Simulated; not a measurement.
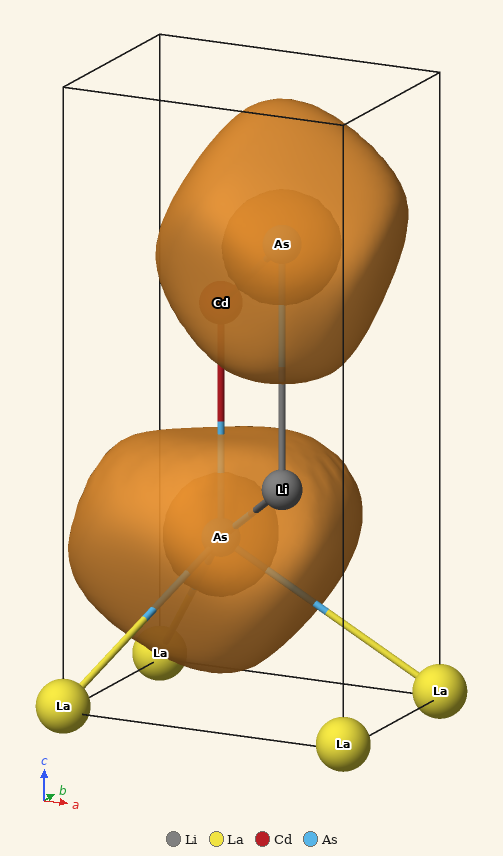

Figure 1: LiLaCdAs2. Isosurface of the electron localisation function at 0.55 (orange), seen slightly off an axis. Core shells and regions of very low density are left out. Sticks mark near contacts.

Space group P3m1; a cell that goes back to a database of computed crystals (as listed there, or changed since), not necessarily the ambient phase; a generated structure, not necessarily the stable one; changed on purpose from its base cell (volume × 0.94, shape and atoms relaxed); computed pressure about 4 GPa in this cell.

These are results of an electronic-structure code, DFT PBE, scalar-relativistic, plane waves, PAW, not measurements.

Input file:

```
crystal:
  lattice:
    - [4.3412279884, 0.0, 0.0]
    - [-2.1706139942, 3.7596137216, 0.0]
    - [0.0, 0.0, 7.0000985828]
  atoms:
    - { symbol: Li, position: [0.6666666667, 0.3333333333, 0.3678301087] }
    - { symbol: La, position: [0.0, 0.0, 0.0096007826] }
    - { symbol: Cd, position: [0.3333333333, 0.6666666667, 0.6185394941] }
    - { symbol: As, position: [0.3333333333, 0.6666666667, 0.2428962578] }
    - { symbol: As, position: [0.6666666667, 0.3333333333, 0.7611343468] }
basis:
  ecutwfc: 420
kpoints:
  mp_grid: { grid: [6, 6, 4] }
hamiltonian:
  xc: pbe
scf:
  occupations: { method: gaussian, width: 0.02 }
output:
  forces: true
  stress: true
  eigenvalues: true
  write_density: true
  write_potential: true
  elf: true
  volumetric_format: npy
relax:
  adjacent_minimum: "off"
  f_tol: 0.01
  max_steps: 30
  cell: { stress_tol: 0.1, fix: [volume] }
```

Command:

```sh
dft run input.yaml --threads 1 --pin off --max-ram 2560MiB --backend cpu --events-out ev --progress --plain --runs-dir out
```

Below, planes, directions and counts refer to the conventional cell (a = 4.34 Å, b = 4.34 Å, c = 7.00 Å, α = 90.00°, β = 90.00°, γ = 120.00°).

The fields are those of the relaxed geometry.

**What do the ELF domains correspond to?**

The ELF exceeds this value in two regions wrapped around As (the valence shell of each), counted in one cell of 5 atoms. Regions shared between cells count once. Profiles from the grid: Cd–As (2.63 Å): the ELF is about 0.40 at the midpoint. Li–As (2.65 Å): the ELF peaks at about 0.75 in the valence shell of As, 1.3 Å from its nucleus, and is about 0.75 at the midpoint.

Time and hardware: the PBE fixed-volume relaxation behind this (5 atoms in its input) took 46 s of wall time on one thread of Intel Xeon at 2.7 GHz, with a peak memory of 0.47 GiB. The host was shared, so the time is rough. The program was a development build.
